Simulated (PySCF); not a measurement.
```xyz
4

Ge    0.8270    0.3544   -0.0851
O    -0.4140   -0.8531   -0.5734
F     0.7890    0.8546    1.5962
H    -1.1743   -0.3860   -0.9478
```

Geometry: PBE0-D3(BJ)/def2-SVP.

The calculation used PySCF 2.14.0, density-fitted response routines, UKS B3LYP, IGLO-III on F O, def2-TZVP-core on Ge, pcH-1 on H, non-relativistic, mean-field spin-orbit, GIAO.

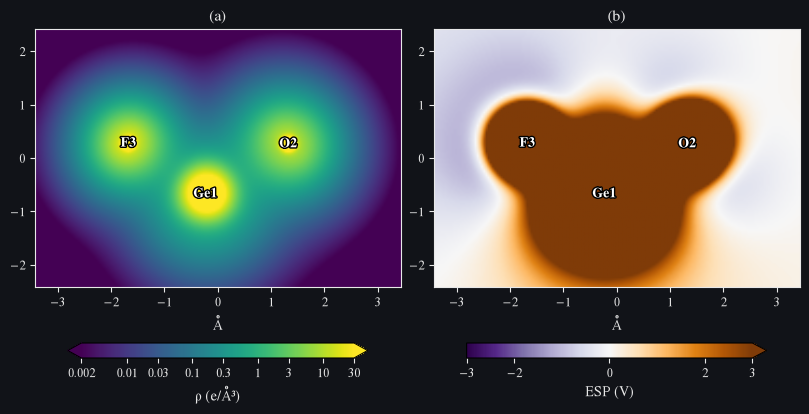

FGeHO (SMILES [OH][Ge][F]) (triplet). (a) total electron density; (b) electrostatic potential on the plane of atoms O2, Ge1 and F3.

Question: What does the map show?

Answer: The plane passes through Ge, O and F nuclei.
Ge–F (1.75 Å): ρ is about 0.91 e/Å³ halfway.
Ge–O (1.80 Å): the density is about 0.92 e/Å³ at the midpoint.
Outside the dense part of the molecule the potential is most negative (−1.1 V) near F3.

The PySCF run behind this (4 atoms in its input) needed 76 s of wall time on one thread of Arm Neoverse N1, with a peak memory of 0.66 GiB. The host was shared with other jobs.
